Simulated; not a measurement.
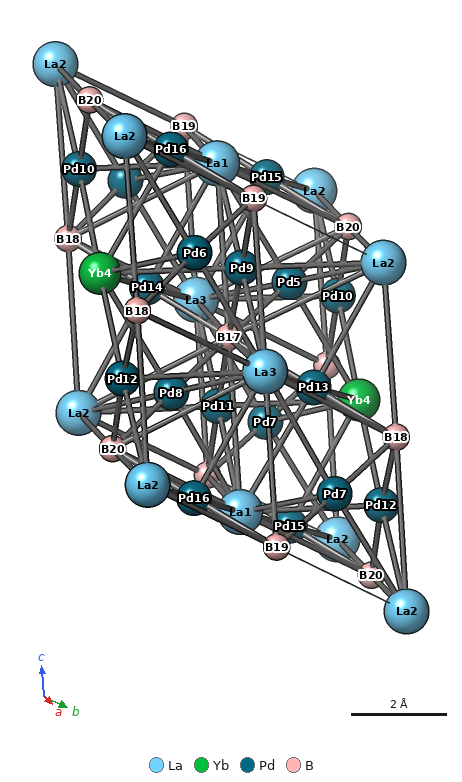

The structure (ball-and-stick view of the cell of the calculation, seen slightly off an axis; atoms are numbered from 1 in the order of the input).

# La₃YbPd₁₂B₄: single-point calculation (part 1 of 2)

- system: La₃YbPd₁₂B₄ (20 atoms in the cell)
- method: DFT PBEsol, scalar-relativistic, plane waves, PAW, spin-polarised

It belongs to a series of runs on one base structure; here: search for the state of the open shells. Figures and captions count atoms from 1; the log counts them from 0 in places.

What the program printed
```
Warning: where an SCF of this run starts from atoms to list the orders of its open shells, Yb (site 3, from 0) starts with 0.44 μB on its 4f shell and 0.44 μB on its 5d shell, in the place of the 1.00 μB that the deck gives it: its open shells can hold no more by Hund's first rule. To start from spheres of the given moment, type scf.initial_density.shell_occupations: []
La: projections on atomic orbitals take those of the free atom [Kr 4d10] 4f0 5s2 5p6 5d1 6s2, of charge +0.00 (hamiltonian.pseudopotentials.projection_atoms); the dataset's partial waves leave at most 1.9e-5 of an orbital's norm unspanned inside its sphere
Yb: projections on atomic orbitals take those of the free atom [Kr 4d10] 4f14 5s2 5p6 5d0 6s2, of charge +0.00 (hamiltonian.pseudopotentials.projection_atoms); the dataset's partial waves leave at most 1.5e-4 of an orbital's norm unspanned inside its sphere
Engine: dft, aarch64-unknown-linux-gnu
Pseudopotentials: kind: paw
Pseudopotential: La, paw, valence charge 11, recommended cutoff 420 eV (normal), La.paw
Pseudopotential: Yb, paw, valence charge 24, recommended cutoff 420 eV (normal), Yb.paw
Pseudopotential: Pd, paw, valence charge 18, recommended cutoff 420 eV (normal), Pd.paw
Pseudopotential: B, paw, valence charge 3, recommended cutoff 420 eV (normal), B.paw
Functional definition: PBEsol
  exchange = pbesol_x
  correlation = pbesol_c
Crystal: 20 atoms, lattice volume = 322.979 Å³
Basis set: ecut = 420 eV, 6363 PW (Γ), exchange–correlation on 108×108×108 points (8 copies of the dense FFT grid, shifted against one another)
Bands: 172, of which v1, the nominal top of the filled ones, is band 143 counted from 1 (142 counted from 0)
Symmetry: 1 space group operations
Space group: P1 (ITA 1), of the structure as read, at distance tolerance 6.9e-5 Å
Magnetic group: BNS 1.1 (UNI 1), of the structure as read, at distance tolerance 6.9e-5 Å
k-points: 1
Non-local potential: La, projectors of the file, l = 0: 3, l = 1: 2, l = 2: 2, l = 3: 3
Non-local potential: Yb, projectors of the file, l = 0: 3, l = 1: 2, l = 2: 2, l = 3: 3
Non-local potential: Pd, projectors of the file, l = 0: 2, l = 1: 2, l = 2: 2, l = 3: 1
Non-local potential: B, projectors of the file, l = 0: 2, l = 1: 2, l = 2: 1
PAW form: soft (Blöchl's): semilocal exchange-correlation on the pseudo side does not see the compensation charge
PAW frozen core: La, regenerated for the run's functional, and the local potential with it (the file was generated under x = pbe(κ = 0.804, μ = 0.2195149727645171), c = pbe(β = 0.06672455060314922))
PAW frozen core: Yb, regenerated for the run's functional, and the local potential with it (the file was generated under x = pbe(κ = 0.804, μ = 0.2195149727645171), c = pbe(β = 0.06672455060314922))
PAW frozen core: Pd, regenerated for the run's functional, and the local potential with it (the file was generated under x = pbe(κ = 0.804, μ = 0.2195149727645171), c = pbe(β = 0.06672455060314922))
PAW frozen core: B, regenerated for the run's functional, and the local potential with it (the file was generated under x = pbe(κ = 0.804, μ = 0.2195149727645171), c = pbe(β = 0.06672455060314922))
PAW one-centre angular grid: La, 590 points (default); XC on 64 Gauss nodes
PAW one-centre angular grid: Yb, 590 points (default); XC on 64 Gauss nodes
PAW one-centre angular grid: Pd, 590 points (default); XC on 64 Gauss nodes
PAW one-centre angular grid: B, 110 points (default); XC on 64 Gauss nodes
Initial density: superposition of atomic densities (chi_scale 0.1, normalization cell, long waves kept (reshape's long-wave potential 0.01 eV rms))
Starting moments: Σ|m| = 1 μB on 1 of 20 sites
Initial wavefunctions: pseudopotential atomic-orbital guess
Functional: x = pbesol(κ = 0.804, μ = 0.12345679012345678), c = pbesol(β = 0.046)
SCF iter   1: F=—  HF=-115797.724350 eV  |F-HF|=—  |Δ(HF+E_count)|=         —  Δρ=4.80e-1 (↑4.80e-1 ↓4.78e-1)  dr2=5.37e3  dr2_m=2.06e-1  M=0.565 μB ∫|m|=0.579 μB  β_m=0.30  ethr=3.10e-3  ⟨swp⟩=6.0  Hψ=1164  notcnv=0
Mixer restart at iter 1: flushing history
preconditioner: auto → Resta (q_TF=auto, 2.672 Å⁻¹)  ε∞=24.7  [insulator: Δε(μ)=0.318 eV  Ē_g=5.713 eV  σ=0.050 eV  W_gap=0.63  n_scr=86 (ndim 8)  ℏωp=27.8 eV  f_vac=0.000  D(μ)=107.15/eV (n_scr^D=2490)  ε∞_Penn≈24.7]
spin=Collinear: Resta preconditioning applied to the charge; magnetization (m = ρ↑ − ρ↓) channel mixes plain (no charge-response kernel on spin).
SCF iter   2: F=—  HF=-115748.543213 eV  |F-HF|=—  |Δ(HF+E_count)|=    4.92e1  Δρ=1.19e-1 (↑1.19e-1 ↓1.18e-1)  dr2=2.14e2  dr2_m=1.37e-1  M=0.479 μB ∫|m|=0.564 μB  β_m=0.27  ethr=3.10e-3  ⟨swp⟩=8.0  Hψ=989  notcnv=0  defer=40
SCF iter   3: F=—  HF=-115713.652710 eV  |F-HF|=—  |Δ(HF+E_count)|=    3.49e1  Δρ=8.65e-2 (↑8.65e-2 ↓8.53e-2)  dr2=1.13e2  dr2_m=3.04e-2  M=1.133 μB ∫|m|=1.141 μB  β_m=0.64  ethr=3.10e-3  ⟨swp⟩=3.0  Hψ=640  notcnv=0  defer=34
SCF iter   4: F=—  HF=-115665.928744 eV  |F-HF|=—  |Δ(HF+E_count)|=    4.77e1  Δρ=3.18e-2 (↑3.18e-2 ↓2.98e-2)  dr2=1.42e1  dr2_m=1.05e-1  M=1.750 μB ∫|m|=1.777 μB  β_m=0.66  ethr=3.10e-3  ⟨swp⟩=4.0  Hψ=996  notcnv=0  defer=40
SCF iter   5: F=—  HF=-115661.847265 eV  |F-HF|=—  |Δ(HF+E_count)|=    4.08e0  Δρ=1.79e-2 (↑1.79e-2 ↓1.61e-2)  dr2=4.72e0  dr2_m=8.78e-2  M=1.850 μB ∫|m|=1.868 μB  β_m=0.83  ethr=3.10e-3  ⟨swp⟩=3.0  Hψ=608  notcnv=0  defer=40
SCF iter   6: F=—  HF=-115661.081588 eV  |F-HF|=—  |Δ(HF+E_count)|=   7.66e-1  Δρ=1.87e-2 (↑1.62e-2 ↓1.87e-2)  dr2=4.95e0  dr2_m=5.13e-2  M=1.111 μB ∫|m|=1.346 μB  β_m=0.65  ethr=1.66e-3  ⟨swp⟩=8.0  Hψ=675  notcnv=0  defer=40
SCF iter   7: F=—  HF=-115660.196133 eV  |F-HF|=—  |Δ(HF+E_count)|=   8.85e-1  Δρ=6.58e-3 (↑6.58e-3 ↓5.22e-3)  dr2=7.65e-1  dr2_m=1.77e-2  M=2.320 μB ∫|m|=2.611 μB  β_m=0.65  ethr=1.66e-3  ⟨swp⟩=8.0  Hψ=867  notcnv=0  defer=40
SCF iter   8: F=—  HF=-115660.166645 eV  |F-HF|=—  |Δ(HF+E_count)|=   2.95e-2  Δρ=5.76e-3 (↑5.76e-3 ↓5.52e-3)  dr2=6.18e-1  dr2_m=1.62e-2  M=2.626 μB ∫|m|=2.957 μB  β_m=0.67  ethr=2.68e-4  ⟨swp⟩=7.5  Hψ=1112  notcnv=0  defer=42
SCF iter   9: F=—  HF=-115660.105496 eV  |F-HF|=—  |Δ(HF+E_count)|=   6.11e-2  Δρ=4.59e-3 (↑4.59e-3 ↓3.81e-3)  dr2=3.47e-1  dr2_m=8.94e-3  M=2.835 μB ∫|m|=3.214 μB  β_m=0.79  ethr=2.17e-4  ⟨swp⟩=3.0  Hψ=386  notcnv=0  defer=40
SCF iter  10: F=—  HF=-115660.003481 eV  |F-HF|=—  |Δ(HF+E_count)|=   1.02e-1  Δρ=2.99e-3 (↑2.99e-3 ↓2.16e-3)  dr2=4.08e-2  dr2_m=1.33e-2  M=2.983 μB ∫|m|=3.443 μB  β_m=0.58  ethr=1.22e-4  ⟨swp⟩=5.0  Hψ=631  notcnv=0  defer=40
SCF iter  11: F=—  HF=-115659.991280 eV  |F-HF|=—  |Δ(HF+E_count)|=   1.22e-2  Δρ=1.17e-3 (↑1.09e-3 ↓1.17e-3)  dr2=2.11e-3  dr2_m=3.21e-3  M=2.975 μB ∫|m|=3.422 μB  β_m=0.75  ethr=1.43e-5  ⟨swp⟩=2.0  Hψ=628  notcnv=0  defer=40
SCF iter  12: F=—  HF=-115659.993096 eV  |F-HF|=—  |Δ(HF+E_count)|=   1.82e-3  Δρ=4.33e-4 (↑4.33e-4 ↓3.47e-4)  dr2=1.44e-3  dr2_m=2.25e-4  M=2.943 μB ∫|m|=3.361 μB  β_m=0.69  ethr=7.42e-7  ⟨swp⟩=2.5  Hψ=693  notcnv=0  defer=40
SCF iter  13: F=—  HF=-115659.992666 eV  |F-HF|=—  |Δ(HF+E_count)|=   4.30e-4  Δρ=2.13e-4 (↑2.13e-4 ↓1.43e-4)  dr2=3.18e-4  dr2_m=3.54e-5  M=2.950 μB ∫|m|=3.375 μB  β_m=0.78  ethr=5.05e-7  ⟨swp⟩=2.0  Hψ=608  notcnv=0  defer=40
SCF iter  14: F=—  HF=-115659.992681 eV  |F-HF|=—  |Δ(HF+E_count)|=   1.50e-5  Δρ=1.48e-4 (↑1.48e-4 ↓1.20e-4)  dr2=2.52e-4  dr2_m=9.06e-6  M=2.953 μB ∫|m|=3.383 μB  β_m=0.80  ethr=1.12e-7  ⟨swp⟩=2.0  Hψ=493  notcnv=0  defer=40
SCF iter  15: F=—  HF=-115659.992691 eV  |F-HF|=—  |Δ(HF+E_count)|=   1.01e-5  Δρ=1.28e-4 (↑1.28e-4 ↓5.65e-5)  dr2=9.14e-5  dr2_m=1.14e-5  M=2.952 μB ∫|m|=3.385 μB  β_m=0.90  ethr=8.83e-8  ⟨swp⟩=2.0  Hψ=480  notcnv=0  defer=40
SCF iter  16: F=—  HF=-115659.992708 eV  |F-HF|=—  |Δ(HF+E_count)|=   1.73e-5  Δρ=7.09e-5 (↑7.09e-5 ↓4.78e-5)  dr2=5.55e-5  dr2_m=1.14e-6  M=2.952 μB ∫|m|=3.388 μB  β_m=0.72  ethr=3.21e-8  ⟨swp⟩=2.0  Hψ=614  notcnv=0  defer=40
SCF iter  17: F=—  HF=-115659.992707 eV  |F-HF|=—  |Δ(HF+E_count)|=   1.09e-6  Δρ=2.60e-5 (↑2.60e-5 ↓2.32e-5)  dr2=1.01e-5  dr2_m=3.34e-7  M=2.952 μB ∫|m|=3.389 μB  β_m=0.62  ethr=1.95e-8  ⟨swp⟩=2.0  Hψ=605  notcnv=0  defer=40
SCF iter  18: F=—  HF=-115659.992706 eV  |F-HF|=—  |Δ(HF+E_count)|=   7.72e-7  Δρ=1.82e-5 (↑1.82e-5 ↓7.49e-6)  dr2=2.38e-6  dr2_m=2.54e-7  M=2.952 μB ∫|m|=3.390 μB  β_m=0.71  ethr=3.54e-9  ⟨swp⟩=2.0  Hψ=628  notcnv=0  defer=40
SCF iter  19: F=—  HF=-115659.992707 eV  |F-HF|=—  |Δ(HF+E_count)|=   7.44e-7  Δρ=5.98e-6 (↑5.98e-6 ↓5.35e-6)  dr2=2.99e-7  dr2_m=3.07e-8  M=2.952 μB ∫|m|=3.391 μB  β_m=0.74  ethr=8.36e-10  ⟨swp⟩=3.0  Hψ=619  notcnv=0  defer=40
SCF iter  20: F=—  HF=-115659.992707 eV  |F-HF|=—  |Δ(HF+E_count)|=   2.79e-8  Δρ=2.64e-6 (↑2.64e-6 ↓2.32e-6)  dr2=8.85e-8  dr2_m=4.41e-9  M=2.952 μB ∫|m|=3.391 μB  β_m=0.78  ethr=1.05e-10  ⟨swp⟩=2.0  Hψ=605  notcnv=0  defer=40
SCF iter  21: F=—  HF=-115659.992707 eV  |F-HF|=—  |Δ(HF+E_count)|=   1.49e-8  Δρ=9.16e-7 (↑8.79e-7 ↓9.16e-7)  dr2=1.55e-8  dr2_m=2.50e-10  M=2.952 μB ∫|m|=3.391 μB  β_m=0.89  ethr=3.11e-11  ⟨swp⟩=2.0  Hψ=614  notcnv=0  defer=40
iter 22 did not close the SCF: its close was put off for a magnetic moment that had not settled (scf_convergence_deferred on its scf_iter line)
SCF iter  22: F=-115659.992707 eV  HF=-115659.992707 eV  |F-HF|=6.08e-8  |Δ(HF+E_count)|=  6.40e-10  Δρ=2.39e-6 (↑2.39e-6 ↓8.84e-7)  dr2=4.09e-8  dr2_m=1.82e-9  M=2.952 μB ∫|m|=3.391 μB  β_m=0.73  ethr=5.45e-12  ⟨swp⟩=10.0  Hψ=1948  notcnv=0
SCF iter  23: F=—  HF=-115659.992707 eV  |F-HF|=—  |Δ(HF+E_count)|=   1.35e-9  Δρ=4.39e-7 (↑4.39e-7 ↓2.85e-7)  dr2=1.48e-9  dr2_m=8.86e-11  M=2.952 μB ∫|m|=3.391 μB  β_m=0.62  ethr=5.45e-12  ⟨swp⟩=2.0  Hψ=602  notcnv=0
iter 24 did not close the SCF: its close was put off for a magnetic moment that had not settled (scf_convergence_deferred on its scf_iter line)
SCF iter  24: F=-115659.992707 eV  HF=-115659.992707 eV  |F-HF|=1.07e-7  |Δ(HF+E_count)|=   2.17e-9  Δρ=3.85e-6 (↑3.85e-6 ↓9.83e-7)  dr2=8.66e-8  dr2_m=6.09e-9  M=2.952 μB ∫|m|=3.390 μB  β_m=0.81  ethr=1.00e-12  ⟨swp⟩=2.0  Hψ=721  notcnv=0
SCF iter  25: F=-115659.992707 eV  HF=-115659.992707 eV  |F-HF|=1.41e-8  |Δ(HF+E_count)|=   1.83e-9  Δρ=1.44e-6 (↑1.44e-6 ↓3.41e-7)  dr2=1.20e-8  dr2_m=9.10e-10  M=2.952 μB ∫|m|=3.391 μB  ethr=1.00e-12  ⟨swp⟩=1.5  Hψ=807  notcnv=0
SCF 1 converged in 25 iterations: F = -115659.992707 eV  dr2 = 1.20e-8
  greatest PAW one-centre occupation: 0.999 electrons in one spin orbital (limit 2), on the Pd atom at site 5 (counted from 0), in its partial waves of l = 0
```

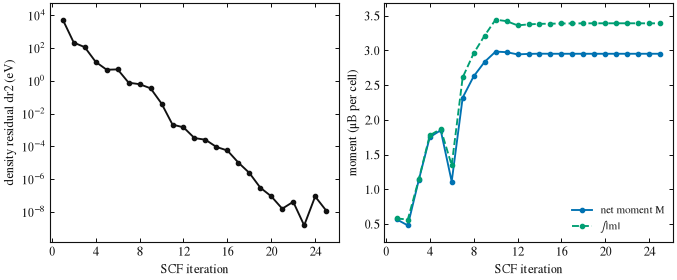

Convergence of the self-consistent field: density residual dr2 and magnetic moment against the SCF iteration. The residual falls unevenly and jumps up by a factor of two or more 2 times on the way down. The net moment goes from 0.6 to 3.0 μB per cell.

```
SCF converged after 25 iterations
Magnetization: 2.9524 μB (143.9762 up, 141.0238 down)
Absolute magnetization: 3.3885 μB (∫|ρ↑−ρ↓|, with the PAW one-centre terms)
Spin contamination: 0.0671 ħ² per cell (⟨S²⟩ above its minimum at these occupations)
Per-site moments (μB) at R_I (Å): [(0.02912694784261478, 1.2355675933024646), (0.029256245363893194, 1.243442192272268), (0.030166276675549362, 1.2451431318272335), (-0.19238234275718347, 1.2491564577536634), (0.14949687398704783, 0.893456153104855), (0.13971846132133403, 0.8689039143438481), (0.147686749488174, 0.8924656192312785), (0.14508053156105843, 0.8813417532146438), (0.15141032785284753, 0.9003679187696005), (0.14499908558972927, 0.8881226951769102), (0.13927454904709485, 0.8660546229015941), (0.14739993304141918, 0.8804266453042514), (0.1491505407459776, 0.8960774875221474), (0.14117449523109998, 0.8653084964806581), (0.14306281452268946, 0.8895932084986025), (0.14742573923531063, 0.8845721697652552), (0.03505852297784493, 0.8813417532146438), (0.03442175630759263, 0.8653084964806581), (0.036618948639408073, 0.8660546229015941), (0.03583126903879164, 0.8845721697652552)]
Free energy (F): -115659.992707 eV
Harris-Foulkes:  -115659.992707 eV  (|F-HF|=1.41e-8)
Internal energy: -115659.988129 eV  (E = F + TS)
E sigma→0 (E₀):  -115659.990418 eV
Entropy (-TS):   -0.004578 eV (-0.229 meV/atom)
Fermi energy:    16.709684 eV
--- Per-component energies (eV) ---
  E_band       = -2129.226403
  E_kinetic    = 7281.915069
  E_local      = -32700.641251  (includes V_loc(G=0)·N_el)
  E_nonlocal   = 3493.340140
  E_hartree    = 13578.614365
  E_xc         = -2722.783526
  E_vxc        = -3338.377133  (∫ρ·V_xc dr)
  E_paw        = -67727.624418  (= ΣΔE_a)
  E_vpaw       = -4022.686061  (= ΣTr[D̂ρ^β])
  E_aug_tail   = 0.002479  (compensation charges beyond the density's cutoff)
  E_ewald      = -36868.137843
  E_core_change = 5.326855  (= ΣΔE_core)
  E_smearing   = -0.004578  (= −TS)
  E_closure    = 0.000000  (closes the sum)
  Σ components = -115659.992707   (vs F -115659.992707, Δ=0.00e0)
--- Forces (eV/Å), atoms counted from 1 ---
  atom   1  La     0.27770933    -0.00625319     0.15952984
  atom   2  La    -0.07564210     0.02557299    -0.21342661
  atom   3  La    -0.12308681    -0.15785903     0.06768492
  atom   4  Yb    -0.03925292    -0.05984002     0.09171060
  atom   5  Pd    -0.04580540    -0.08538046     0.00504507
  atom   6  Pd    -0.31248372    -0.21677136    -0.01010534
  atom   7  Pd     0.16058854     0.23850950     0.05163180
  atom   8  Pd    -0.12513012     0.15709021    -0.11289819
  atom   9  Pd    -0.07545487    -0.03915270    -0.11661431
  atom  10  Pd    -0.24178465    -0.13622091    -0.03665857
  atom  11  Pd     0.14238430     0.37153058     0.25395251
  atom  12  Pd     0.25849379    -0.25027720     0.02068567
  atom  13  Pd    -0.02141541    -0.04277511    -0.19553803
  atom  14  Pd    -0.08175031     0.10312891     0.30051762
  atom  15  Pd     0.03323356     0.26228662     0.02850021
  atom  16  Pd    -0.09083442     0.08700473     0.09641019
  atom  17  B      0.18880451     0.13444955     0.32897464
  atom  18  B     -0.25417009     0.10265697    -0.50958445
  atom  19  B      0.42329726    -0.56610716    -0.15554889
  atom  20  B      0.00229788     0.07840633    -0.05426848
  max |Σ_I F_I| component: 1.65e-6 eV/Å
--- Stress (GPa, compression-positive) ---
       -4.969097       0.065827      -0.009253
        0.065827      -4.946208       0.009029
       -0.009253       0.009029      -4.942322
  P = ⅓ Tr σ = -4.9525 GPa (-49.525 kbar)
--- Band table (eV) ---
```

Time and hardware: the PBEsol single point behind this (20 atoms in its input) took 7.2 s (wall time) on 8 threads of Arm Neoverse V1, with a peak memory of 0.76 GiB. Launch command: `dft run input.yaml --threads 8 --pin off --max-ram 14336MiB --backend cpu --events-out ev --progress --plain --runs-dir out`. The host was shared with other jobs. The program was a development build.
